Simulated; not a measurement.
**Ag(100) / 5.5 Å vacuum / Fe(100) under bias**

How does Ag(100) / 5.5 Å vacuum / Fe(100) conduct as the bias rises, and where does the voltage fall?

Calculated with an electronic-structure code; plane-wave DFT, PBE, PAW files, collinear spin; density and current solved under bias between two reservoirs (Landauer), atoms on ideal sites; PAW set soft_1.

## (1) Starting point

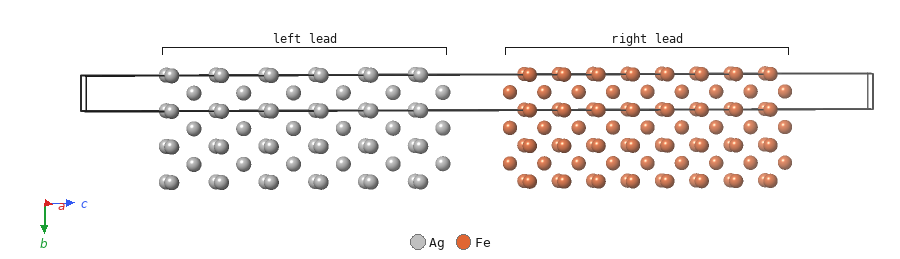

The starting structure, seen from the side, with the c axis across the page (silver light grey, iron orange). 1×3×1 cells are drawn. Some periodic images of atoms are drawn too.

The cell holds 29 atoms: 12 Ag and 17 Fe. Its edges and angles: a = 2.889 Å, b = 2.889 Å, c = 64.544 Å, α = 90.0°, β = 90.0°, γ = 90.0°. It derives from Ag and Fe. Regions: left lead, 12 atoms (12 Ag); right lead, 17 atoms (17 Fe). Vacuum lies along c.

## (2) Current against voltage

The density is solved on a 7×7 mesh with one point along the slab's normal, since vacuum closes the cell; the transmission takes a finer 14×14 mesh, because tunnelling weighs small parts of the zone. The current is taken at 300 K, and the energy step of 0.036 eV resolves that Fermi function; the density is filled with the wider smearing of 0.1 eV, which the coarser mesh needs. The outer part of each lead acts as a reservoir. Both signs of the bias are run because the two electrodes differ.

 

input.yaml reads:

```yaml
crystal:
  lattice:
    - [2.8893797293, 0.0, 0.0]
    - [0.0, 2.8893797293, 0.0]
    - [0.0, 0.0, 64.544361043]
  atoms:
    - { symbol: Ag, position: [0.0, 0.0, 0.1084525416] }
    - { symbol: Ag, position: [0.5, 0.5, 0.1401067398] }
    - { symbol: Ag, position: [0.0, 0.0, 0.1717609381] }
    - { symbol: Ag, position: [0.5, 0.5, 0.2034151363] }
    - { symbol: Ag, position: [0.0, 0.0, 0.2350693346] }
    - { symbol: Ag, position: [0.5, 0.5, 0.2667235328] }
    - { symbol: Ag, position: [0.0, 0.0, 0.298377731] }
    - { symbol: Ag, position: [0.5, 0.5, 0.3300319293] }
    - { symbol: Ag, position: [0.0, 0.0, 0.3616861275] }
    - { symbol: Ag, position: [0.5, 0.5, 0.3933403258] }
    - { symbol: Ag, position: [0.0, 0.0, 0.424994524] }
    - { symbol: Ag, position: [0.5, 0.5, 0.4566487223] }
    - { symbol: Fe, position: [0.5, 0.5, 0.5418614335], spin: 3.0 }
    - { symbol: Fe, position: [0.0, 0.0, 0.5637168101], spin: 3.0 }
    - { symbol: Fe, position: [0.5, 0.5, 0.5855721866], spin: 3.0 }
    - { symbol: Fe, position: [0.0, 0.0, 0.6074275632], spin: 3.0 }
    - { symbol: Fe, position: [0.5, 0.5, 0.6292829397], spin: 3.0 }
    - { symbol: Fe, position: [0.0, 0.0, 0.6511383163], spin: 3.0 }
    - { symbol: Fe, position: [0.5, 0.5, 0.6729936929], spin: 3.0 }
    - { symbol: Fe, position: [0.0, 0.0, 0.6948490694], spin: 3.0 }
    - { symbol: Fe, position: [0.5, 0.5, 0.716704446], spin: 3.0 }
    - { symbol: Fe, position: [0.0, 0.0, 0.7385598225], spin: 3.0 }
    - { symbol: Fe, position: [0.5, 0.5, 0.7604151991], spin: 3.0 }
    - { symbol: Fe, position: [0.0, 0.0, 0.7822705756], spin: 3.0 }
    - { symbol: Fe, position: [0.5, 0.5, 0.8041259522], spin: 3.0 }
    - { symbol: Fe, position: [0.0, 0.0, 0.8259813287], spin: 3.0 }
    - { symbol: Fe, position: [0.5, 0.5, 0.8478367053], spin: 3.0 }
    - { symbol: Fe, position: [0.0, 0.0, 0.8696920819], spin: 3.0 }
    - { symbol: Fe, position: [0.5, 0.5, 0.8915474584], spin: 3.0 }
magnetization:
  spin_polarized: true
kpoints:
  mp_grid: { grid: [7, 7, 1] }
hamiltonian:
  xc: pbe
  pseudopotentials: { kind: paw, paw: { folder: soft_1 } }
scf:
  occupations: { method: fermi_dirac, width: 0.1 }
  max_iter: 80
output:
  current_voltage:
    leads: [[5, 7], [19, 21]]
    bias: [0.8, -0.8, 1.6, -1.6]
    kmesh: [14, 14]
    de: 0.036
    electrode_ends: [11, 12]
  write_potential: true
  write_density: true
  volumetric_format: npy
  elf: true
```

Run with:

```sh
$ dft run input.yaml --threads 4 --pin off --max-ram 15360MiB --backend cpu --events-out ev --progress --plain --runs-dir out
```

Numbers of over 12 decimals in the logs are rounded to 6 here.

The log of the run:

```text
Engine: dft, aarch64-unknown-linux-gnu
Pseudopotentials: kind: paw
Pseudopotential: Ag, paw, valence charge 19, recommended cutoff 420 eV (normal), soft_1/Ag.paw
Pseudopotential: Fe, paw, valence charge 16, recommended cutoff 420 eV (normal), soft_1/Fe.paw
Functional definition: PBE
  parameter kappa = 0.804
  parameter beta = 0.066725
  exchange = pbe_x(kappa = kappa, mu = beta*pi^2/3)
  correlation = pbe_c(beta = beta)
Crystal: 29 atoms, lattice volume = 538.850 Å³
Basis set: ecut = 420 eV, 10475 PW (Γ)
Bands: 331, of which v1, the nominal top of the filled ones, is band 250 counted from 1 (249 counted from 0)
Symmetry: 8 space group operations
Space group: P4mm (ITA 99), of the structure as read, at distance tolerance 8.1e-5 Å
Magnetic group: BNS 99.163 (UNI 823), of the structure as read, at distance tolerance 8.1e-5 Å
k-points: 10 of 49
Non-local potential: Ag, projectors of the file, l = 0: 3, l = 1: 2, l = 2: 2, l = 3: 1
Non-local potential: Fe, projectors of the file, l = 0: 3, l = 1: 2, l = 2: 3, l = 3: 1
PAW form: soft (Blöchl's): semilocal exchange-correlation on the pseudo side does not see the compensation charge
PAW one-centre angular grid: Ag, 590 points (default); XC on 64 Gauss nodes
PAW one-centre angular grid: Fe, 590 points (default); XC on 64 Gauss nodes
Starting moments: Σ|m| = 51 μB on 17 of 29 sites
Initial wavefunctions: pseudopotential atomic-orbital guess
Functional: x = pbe(κ = 0.804, μ = 0.219515), c = pbe(β = 0.066725)
SCF iter   1: F=—  HF=-167256.188160 eV  |F-HF|=—  |Δ(HF+E_count)|=         —  Δρ=4.90e-2 (↑4.54e-2 ↓4.90e-2)  dr2=4.46e3  dr2_m=3.35e0  M=41.852 μB ∫|m|=42.462 μB  β_m=0.30  ethr=3.10e-3  ⟨swp⟩=6.5  Hψ=26003  notcnv=0  defer=454
Mixer restart at iter 1: flushing history
preconditioner: auto → LDOS  [metal: Δε(μ)=0.007 eV  Ē_g=8.054 eV  σ=0.100 eV  W_gap=0.02  n_scr=186 (ndim 8)  ℏωp=26.2 eV  f_vac=0.223  D(μ)=18.82/eV (n_scr^D=150)]
spin=Collinear: LDOS preconditioning applied to the charge; magnetization (m = ρ↑ − ρ↓) channel mixes plain (no charge-response kernel on spin).
SCF iter   2: F=—  HF=-167242.205447 eV  |F-HF|=—  |Δ(HF+E_count)|=    1.40e1  Δρ=3.19e-2 (↑2.61e-2 ↓3.19e-2)  dr2=1.50e3  dr2_m=8.27e-1  M=42.733 μB ∫|m|=43.928 μB  β_m=0.35  ethr=3.10e-3  ⟨swp⟩=2.5  Hψ=11319  notcnv=0  defer=874
SCF iter   3: F=—  HF=-167249.365053 eV  |F-HF|=—  |Δ(HF+E_count)|=    7.16e0  Δρ=1.44e-2 (↑1.26e-2 ↓1.44e-2)  dr2=1.59e2  dr2_m=6.59e-1  M=40.929 μB ∫|m|=42.611 μB  β_m=0.34  ethr=3.10e-3  ⟨swp⟩=3.0  Hψ=10580  notcnv=0  defer=858
SCF iter   4: F=—  HF=-167251.421447 eV  |F-HF|=—  |Δ(HF+E_count)|=    2.06e0  Δρ=8.46e-3 (↑6.51e-3 ↓8.46e-3)  dr2=6.60e0  dr2_m=2.13e-1  M=40.613 μB ∫|m|=42.516 μB  β_m=0.67  ethr=3.10e-3  ⟨swp⟩=1.8  Hψ=8077  notcnv=0  defer=845
SCF iter   5: F=—  HF=-167252.578057 eV  |F-HF|=—  |Δ(HF+E_count)|=    1.16e0  Δρ=6.68e-3 (↑6.68e-3 ↓4.85e-3)  dr2=7.09e0  dr2_m=4.51e-2  M=40.299 μB ∫|m|=42.392 μB  β_m=0.54  ethr=1.32e-3  ⟨swp⟩=2.1  Hψ=8141  notcnv=0  defer=861
SCF iter   6: F=—  HF=-167252.454754 eV  |F-HF|=—  |Δ(HF+E_count)|=   1.23e-1  Δρ=3.04e-3 (↑2.57e-3 ↓3.04e-3)  dr2=3.99e0  dr2_m=5.65e-3  M=40.277 μB ∫|m|=42.279 μB  β_m=0.63  ethr=1.32e-3  ⟨swp⟩=2.0  Hψ=7485  notcnv=0  defer=854
SCF iter   7: F=—  HF=-167252.423312 eV  |F-HF|=—  |Δ(HF+E_count)|=   3.14e-2  Δρ=1.25e-3 (↑1.25e-3 ↓1.03e-3)  dr2=1.06e0  dr2_m=2.07e-3  M=40.309 μB ∫|m|=42.319 μB  β_m=0.59  ethr=7.97e-4  ⟨swp⟩=1.6  Hψ=6812  notcnv=0  defer=854
SCF iter   8: F=—  HF=-167252.415411 eV  |F-HF|=—  |Δ(HF+E_count)|=   7.90e-3  Δρ=4.01e-4 (↑4.01e-4 ↓4.00e-4)  dr2=1.90e-1  dr2_m=2.25e-4  M=40.309 μB ∫|m|=42.310 μB  β_m=0.59  ethr=2.12e-4  ⟨swp⟩=1.7  Hψ=7737  notcnv=0  defer=851
SCF iter   9: F=—  HF=-167252.413968 eV  |F-HF|=—  |Δ(HF+E_count)|=   1.44e-3  Δρ=3.52e-4 (↑3.52e-4 ↓1.27e-4)  dr2=6.99e-3  dr2_m=1.54e-4  M=40.295 μB ∫|m|=42.300 μB  β_m=0.54  ethr=3.80e-5  ⟨swp⟩=1.6  Hψ=7920  notcnv=0  defer=851
SCF iter  10: F=—  HF=-167252.413814 eV  |F-HF|=—  |Δ(HF+E_count)|=   1.54e-4  Δρ=1.14e-4 (↑1.05e-4 ↓1.14e-4)  dr2=1.31e-4  dr2_m=4.08e-5  M=40.289 μB ∫|m|=42.294 μB  β_m=0.56  ethr=1.40e-6  ⟨swp⟩=1.9  Hψ=8041  notcnv=0  defer=851
SCF iter  11: F=—  HF=-167252.413845 eV  |F-HF|=—  |Δ(HF+E_count)|=   3.12e-5  Δρ=1.00e-4 (↑1.00e-4 ↓5.31e-5)  dr2=8.19e-5  dr2_m=1.24e-5  M=40.295 μB ∫|m|=42.301 μB  β_m=0.48  ethr=2.63e-8  ⟨swp⟩=2.4  Hψ=11323  notcnv=0  defer=851
SCF iter  12: F=—  HF=-167252.413830 eV  |F-HF|=—  |Δ(HF+E_count)|=   1.47e-5  Δρ=1.89e-5 (↑1.89e-5 ↓1.65e-5)  dr2=1.16e-5  dr2_m=6.10e-7  M=40.289 μB ∫|m|=42.296 μB  β_m=0.48  ethr=1.64e-8  ⟨swp⟩=2.1  Hψ=9753  notcnv=0  defer=851
SCF iter  13: F=—  HF=-167252.413831 eV  |F-HF|=—  |Δ(HF+E_count)|=   6.00e-7  Δρ=1.38e-5 (↑1.38e-5 ↓8.37e-6)  dr2=6.25e-6  dr2_m=3.56e-7  M=40.290 μB ∫|m|=42.297 μB  β_m=0.55  ethr=2.32e-9  ⟨swp⟩=2.4  Hψ=8837  notcnv=0  defer=851
SCF iter  14: F=—  HF=-167252.413831 eV  |F-HF|=—  |Δ(HF+E_count)|=   2.21e-7  Δρ=7.04e-6 (↑7.04e-6 ↓4.26e-6)  dr2=1.60e-6  dr2_m=7.81e-8  M=40.290 μB ∫|m|=42.297 μB  β_m=0.50  ethr=1.25e-9  ⟨swp⟩=2.0  Hψ=8358  notcnv=0  defer=851
SCF iter  15: F=—  HF=-167252.413831 eV  |F-HF|=—  |Δ(HF+E_count)|=   2.65e-8  Δρ=3.21e-6 (↑3.21e-6 ↓3.00e-6)  dr2=8.28e-8  dr2_m=3.68e-8  M=40.290 μB ∫|m|=42.297 μB  β_m=0.55  ethr=3.20e-10  ⟨swp⟩=2.0  Hψ=8994  notcnv=0  defer=851
SCF iter  16: F=—  HF=-167252.413831 eV  |F-HF|=—  |Δ(HF+E_count)|=   1.28e-8  Δρ=2.18e-6 (↑2.18e-6 ↓1.23e-6)  dr2=1.65e-7  dr2_m=3.79e-9  M=40.290 μB ∫|m|=42.297 μB  β_m=0.51  ethr=1.66e-11  ⟨swp⟩=2.8  Hψ=9988  notcnv=0  defer=851
SCF iter  17: F=-167252.413831 eV  HF=-167252.413831 eV  |F-HF|=6.50e-8  |Δ(HF+E_count)|=   1.46e-9  Δρ=9.21e-7 (↑9.21e-7 ↓5.56e-7)  dr2=6.71e-8  dr2_m=7.68e-10  M=40.290 μB ∫|m|=42.297 μB  ethr=1.66e-11  ⟨swp⟩=12.2  Hψ=32088  notcnv=0
SCF 1 converged in 17 iterations: F = -167252.413831 eV  dr2 = 6.71e-8
  greatest PAW one-centre occupation: 1.001 electrons in one spin orbital (limit 2), on the Fe atom at site 12 (counted from 0), in its partial waves of l = 1
bias +0 V, iteration  1: dr2 1.82e-1 eV, mean Fermi level 12.1579 eV
bias +0 V, iteration  2: dr2 8.43e-2 eV, mean Fermi level 12.1604 eV
bias +0 V, iteration  3: dr2 4.63e-3 eV, mean Fermi level 12.1604 eV
bias +0 V, iteration  4: dr2 7.84e-4 eV, mean Fermi level 12.1624 eV
bias +0 V, iteration  5: dr2 1.23e-3 eV, mean Fermi level 12.1616 eV
bias +0 V, iteration  6: dr2 2.39e-4 eV, mean Fermi level 12.1631 eV
bias +0 V, iteration  7: dr2 1.46e-4 eV, mean Fermi level 12.1625 eV
bias +0 V, iteration  8: dr2 3.03e-5 eV, mean Fermi level 12.1626 eV
bias +0 V, iteration  9: dr2 6.03e-5 eV, mean Fermi level 12.1625 eV
bias +0 V, iteration 10: dr2 3.50e-5 eV, mean Fermi level 12.1627 eV
bias +0 V, iteration 11: dr2 7.98e-6 eV, mean Fermi level 12.1625 eV
bias +0 V, iteration 12: dr2 3.29e-7 eV, mean Fermi level 12.1626 eV
bias +0 V, iteration 13: dr2 1.85e-7 eV, mean Fermi level 12.1625 eV
bias +0 V, iteration 14: dr2 2.55e-7 eV, mean Fermi level 12.1626 eV
bias +0 V, iteration 15: dr2 1.65e-7 eV, mean Fermi level 12.1626 eV
bias +0 V, iteration 16: dr2 1.95e-8 eV, mean Fermi level 12.1626 eV
bias +0.8 V, iteration  1: dr2 2.85e2 eV, mean Fermi level 12.4545 eV
bias +0.8 V, iteration  2: dr2 3.76e1 eV, mean Fermi level 12.2928 eV
bias +0.8 V, iteration  3: dr2 1.84e0 eV, mean Fermi level 12.1857 eV
bias +0.8 V, iteration  4: dr2 1.18e-1 eV, mean Fermi level 12.1711 eV
bias +0.8 V, iteration  5: dr2 1.05e-1 eV, mean Fermi level 12.1512 eV
bias +0.8 V, iteration  6: dr2 7.74e-2 eV, mean Fermi level 12.1687 eV
bias +0.8 V, iteration  7: dr2 6.05e-3 eV, mean Fermi level 12.1635 eV
bias +0.8 V, iteration  8: dr2 6.88e-4 eV, mean Fermi level 12.1624 eV
bias +0.8 V, iteration  9: dr2 3.39e-3 eV, mean Fermi level 12.1621 eV
bias +0.8 V, iteration 10: dr2 2.37e-4 eV, mean Fermi level 12.1628 eV
bias +0.8 V, iteration 11: dr2 3.92e-4 eV, mean Fermi level 12.1624 eV
bias +0.8 V, iteration 12: dr2 1.02e-4 eV, mean Fermi level 12.1624 eV
bias +0.8 V, iteration 13: dr2 3.33e-5 eV, mean Fermi level 12.1625 eV
bias +0.8 V, iteration 14: dr2 3.06e-5 eV, mean Fermi level 12.1626 eV
bias +0.8 V, iteration 15: dr2 1.17e-5 eV, mean Fermi level 12.1627 eV
bias +0.8 V, iteration 16: dr2 1.04e-5 eV, mean Fermi level 12.1627 eV
bias +0.8 V, iteration 17: dr2 2.00e-6 eV, mean Fermi level 12.1626 eV
bias +0.8 V, iteration 18: dr2 2.85e-7 eV, mean Fermi level 12.1626 eV
bias +0.8 V, iteration 19: dr2 6.20e-8 eV, mean Fermi level 12.1627 eV
bias -0.8 V, iteration  1: dr2 2.69e-2 eV, mean Fermi level 12.1598 eV
bias -0.8 V, iteration  2: dr2 6.19e-3 eV, mean Fermi level 12.1611 eV
bias -0.8 V, iteration  3: dr2 3.34e-4 eV, mean Fermi level 12.1614 eV
bias -0.8 V, iteration  4: dr2 1.08e-3 eV, mean Fermi level 12.1602 eV
bias -0.8 V, iteration  5: dr2 5.92e-4 eV, mean Fermi level 12.1622 eV
bias -0.8 V, iteration  6: dr2 1.81e-5 eV, mean Fermi level 12.1607 eV
bias -0.8 V, iteration  7: dr2 4.60e-5 eV, mean Fermi level 12.1609 eV
bias -0.8 V, iteration  8: dr2 8.44e-6 eV, mean Fermi level 12.1607 eV
bias -0.8 V, iteration  9: dr2 1.42e-6 eV, mean Fermi level 12.1608 eV
bias -0.8 V, iteration 10: dr2 3.94e-7 eV, mean Fermi level 12.1607 eV
bias -0.8 V, iteration 11: dr2 2.21e-7 eV, mean Fermi level 12.1607 eV
bias -0.8 V, iteration 12: dr2 3.45e-8 eV, mean Fermi level 12.1607 eV
bias +1.6 V, iteration  1: dr2 1.32e-2 eV, mean Fermi level 12.1682 eV
bias +1.6 V, iteration  2: dr2 7.89e-3 eV, mean Fermi level 12.1662 eV
bias +1.6 V, iteration  3: dr2 1.03e-3 eV, mean Fermi level 12.1654 eV
bias +1.6 V, iteration  4: dr2 8.39e-3 eV, mean Fermi level 12.1704 eV
bias +1.6 V, iteration  5: dr2 1.16e-3 eV, mean Fermi level 12.1668 eV
bias +1.6 V, iteration  6: dr2 7.28e-4 eV, mean Fermi level 12.1678 eV
bias +1.6 V, iteration  7: dr2 7.35e-5 eV, mean Fermi level 12.1665 eV
bias +1.6 V, iteration  8: dr2 3.99e-5 eV, mean Fermi level 12.1664 eV
bias +1.6 V, iteration  9: dr2 1.32e-4 eV, mean Fermi level 12.1666 eV
bias +1.6 V, iteration 10: dr2 7.19e-5 eV, mean Fermi level 12.1664 eV
bias +1.6 V, iteration 11: dr2 5.89e-6 eV, mean Fermi level 12.1664 eV
bias +1.6 V, iteration 12: dr2 3.25e-7 eV, mean Fermi level 12.1664 eV
bias +1.6 V, iteration 13: dr2 2.19e-7 eV, mean Fermi level 12.1664 eV
bias +1.6 V, iteration 14: dr2 7.99e-7 eV, mean Fermi level 12.1664 eV
bias +1.6 V, iteration 15: dr2 5.45e-7 eV, mean Fermi level 12.1664 eV
bias +1.6 V, iteration 16: dr2 1.57e-7 eV, mean Fermi level 12.1664 eV
bias +1.6 V, iteration 17: dr2 9.63e-8 eV, mean Fermi level 12.1664 eV
bias -1.6 V, iteration  1: dr2 3.14e-2 eV, mean Fermi level 12.1553 eV
bias -1.6 V, iteration  2: dr2 2.17e-3 eV, mean Fermi level 12.1564 eV
bias -1.6 V, iteration  3: dr2 2.04e-3 eV, mean Fermi level 12.1579 eV
bias -1.6 V, iteration  4: dr2 6.59e-3 eV, mean Fermi level 12.1555 eV
bias -1.6 V, iteration  5: dr2 6.16e-4 eV, mean Fermi level 12.1565 eV
bias -1.6 V, iteration  6: dr2 5.10e-4 eV, mean Fermi level 12.1561 eV
bias -1.6 V, iteration  7: dr2 3.30e-5 eV, mean Fermi level 12.1565 eV
bias -1.6 V, iteration  8: dr2 1.23e-5 eV, mean Fermi level 12.1564 eV
bias -1.6 V, iteration  9: dr2 4.37e-6 eV, mean Fermi level 12.1565 eV
bias -1.6 V, iteration 10: dr2 3.41e-6 eV, mean Fermi level 12.1564 eV
bias -1.6 V, iteration 11: dr2 4.59e-7 eV, mean Fermi level 12.1565 eV
bias -1.6 V, iteration 12: dr2 1.69e-7 eV, mean Fermi level 12.1565 eV
bias -1.6 V, iteration 13: dr2 3.77e-8 eV, mean Fermi level 12.1565 eV
transmission: 248 of 2448 steps passed
transmission: 494 of 2448 steps passed
[...]
transmission: 2448 of 2448 steps passed
WARN: The output density's exchange-correlation potential varies sharply where the density is thin. Do not read a vacuum level from v_tot or v_xc, or from such a field of the output density. On a cell that repeats whose density bears no net charge and no dipole along the vacuum's axis use v_es (v_loc + v_h of the components); under efield.dipole_correction with no amplitude use v_es + v_field, which holds any externa [...]
SCF converged after 17 iterations
Magnetization: 40.2897 μB (270.1449 up, 229.8551 down)
Absolute magnetization: 42.2987 μB (∫|ρ↑−ρ↓|, with the PAW one-centre terms)
Spin contamination: 0.8530 ħ² per cell (⟨S²⟩ above its minimum at these occupations)
Per-site moments (μB) at R_I (Å): [(-0.000100707, 1.191869), (-9.107220839169994e-5, 1.191869), (-9.363796415464085e-5, 1.191869), (-0.000106194, 1.191869), (-0.000102935, 1.191869), (-9.60259808659776e-5, 1.191869), (-0.000103501, 1.191869), (-0.000114316, 1.191869), (-8.503493769741144e-5, 1.191869), (-6.309024635686496e-5, 1.191869), (-0.000115173, 1.191869), (-4.147687469615655e-5, 1.191869), (2.995252, 1.024144) [...]
Free energy (F): -167252.413831 eV
Harris-Foulkes:  -167252.413831 eV  (|F-HF|=6.50e-8)
Internal energy: -167251.743601 eV  (E = F + TS)
E sigma→0 (E₀):  -167252.078716 eV
Entropy (-TS):   -0.670230 eV (-23.111 meV/atom)
Fermi energy:    12.153052 eV
--- Per-component energies (eV) ---
  E_band       = -9307.429959
  E_kinetic    = 11209.492487
  E_local      = -990494.375012  (includes V_loc(G=0)·N_el)
  E_nonlocal   = 5311.808053
  E_hartree    = 490510.619557
  E_xc         = -3778.995010
  E_vxc        = -4817.486577  (∫ρ·V_xc dr)
  E_paw        = -70962.942885  (= ΣΔE_a)
  E_vpaw       = -11538.216969  (= ΣTr[D̂ρ^β])
  E_aug_tail   = -0.013580  (compensation charges beyond the density's cutoff)
  E_ewald      = 390952.662789
  E_smearing   = -0.670230  (= −TS)
  E_closure    = 0.000000  (closes the sum)
  Σ components = -167252.413831   (vs F -167252.413831, Δ=0.00e0)
--- Band table (eV; the first three rows and the last of 20) ---
  k-point 0 ↑: bands = [... 246 lower, 10.6493, 10.6779, 10.8494, 10.8826, 10.8826, 10.9007, 11.0031, 11.0293, ... 77 higher]
  k-point 1 ↑: bands = [... 246 lower, 10.8048, 10.8201, 10.8502, 10.8785, 10.9107, 10.9272, 10.9891, 11.0737, ... 77 higher]
  k-point 2 ↑: bands = [... 246 lower, 10.8781, 10.8882, 10.8916, 10.9657, 10.9973, 10.9980, 11.0396, 11.0530, ... 77 higher]
  k-point 9 ↓: bands = [... 246 lower, 14.0600, 14.0855, 14.0964, 14.0986, 14.0990, 14.1058, 14.1109, 14.1137, ... 77 higher]
--- Current–voltage curve ---
  leads      : [5, 7] from 7.00 to 29.47 and [19, 21] from 34.97 to 57.54 Å, reservoirs outside 21.30 and 43.18
  electrodes : end at 29.47 and 34.97 Å
  density    : 357 bands, filled at a thermal energy of 1.000e-1 eV; current at 300 K
  bias (V)   current (A)   every other point   every other energy   edges, levels   drop (V)   electrons moved   misfit (meV)   iterations
        +0      0.0000e0            0.0000e0             0.0000e0        0.0000e0     +0.000            0.00e0           88.6   16
      +0.8     2.6488e-6           2.0112e-6            2.6363e-6       3.0127e-8     +0.778           1.11e-2           88.0   19
      -0.8    -1.6286e-6          -1.4972e-6           -1.6280e-6       1.0056e-8     -0.781          -1.29e-2           87.6   12
      +1.6     5.1497e-6           4.6269e-6            5.1544e-6       1.8066e-8     +1.558           2.41e-2           86.2   17
      -1.6    -3.0999e-6          -2.8547e-6           -3.1044e-6       6.0210e-8     -1.560          -2.58e-2           91.4   13
  At 0 V the conductance is 2.4863e-6 S, 2.9781e13 S/m².
```

The job ended after 75 min (4 threads of Arm Neoverse V1, shared host; peak memory 6.7 GiB).

Numbers from this step:

```
free energy              : -167252.4138 eV
energy at zero smearing  : -167252.0787 eV
Fermi energy             : 12.15 eV
total moment             : 40.29 μB
absolute moment          : 42.30 μB
conductance at 0 V       : 2.98e13 S/m²
conductance at zero bias : 0.03209 G₀
current at 0.8 V         : 2.65e-6 A
voltage drop at 0.8 V    : 0.7785 V
current at -0.8 V        : -1.63e-6 A
voltage drop at -0.8 V   : -0.7810 V
current at 1.6 V         : 5.15e-6 A
voltage drop at 1.6 V    : 1.558 V
current at -1.6 V        : -3.10e-6 A
voltage drop at -1.6 V   : -1.560 V
cell area                : 8.349 Å²
```

Cell area 8.349 Å². Table of current through one cell by bias:

| bias (V) | I (μA) | current ampere up (μA) | current_ampere down (μA) |
| --- | --- | --- | --- |
| -1.60 | -3.10 | -2.01 | -1.09 |
| -0.80 | -1.63 | -1.01 | -0.623 |
| 0.00 | 0 | 0 | 0 |
| 0.80 | 2.65 | 1.02 | 1.63 |
| 1.60 | 5.15 | 2.12 | 3.03 |

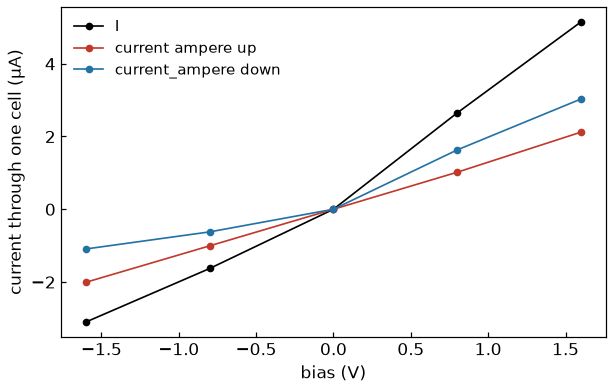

Current through one cell, plotted against bias.

Curves for up to five of the biases; the window between the two Fermi levels is ±V/2. Table of transmission per spin, zone mean, spin up by energy, zero at the mean Fermi level; read off at these points:

| energy (eV) | 0 V | 0.8 V | -0.8 V | 1.6 V | -1.6 V |
| --- | --- | --- | --- | --- | --- |
| -1.00 | - | - | - | 0.0129 | 0.0249 |
| -0.75 | - | - | - | 0.0167 | 0.0104 |
| -0.50 | - | 0.0202 | 0.0180 | 0.0203 | 0.0127 |
| -0.25 | 0.0255 | 0.0257 | 0.0232 | 0.0269 | 0.0236 |
| 0.00 | 0.0328 | 0.0321 | 0.0316 | 0.0332 | 0.0286 |
| 0.25 | 0.0408 | 0.0407 | 0.0413 | 0.0397 | 0.0378 |
| 0.50 | - | 0.0505 | 0.0526 | 0.0486 | 0.0522 |
| 0.75 | - | - | - | 0.0592 | 0.0662 |
| 1.00 | - | - | - | 0.0697 | 0.0873 |

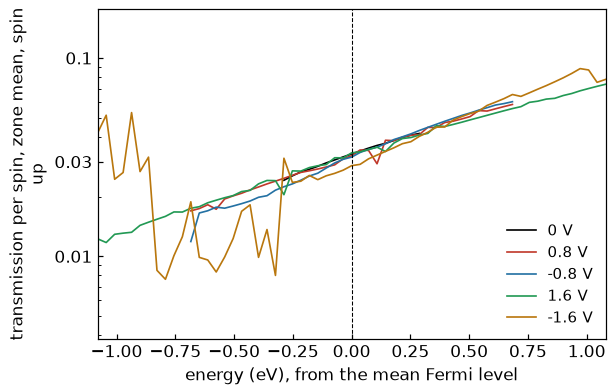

Transmission per spin, zone mean, spin up, plotted against energy.

(Continued in part 2 of 2.)

[Logs are printed without paths, hosts, clocks, repeated set-up lines and the standing remarks that a program may print on its own settings, such as how far it seeks lower states.]

[Hosts, paths, dates, database ids (printed as entryN), source tags and the programs' standing remarks are cut or masked in the printed files.]
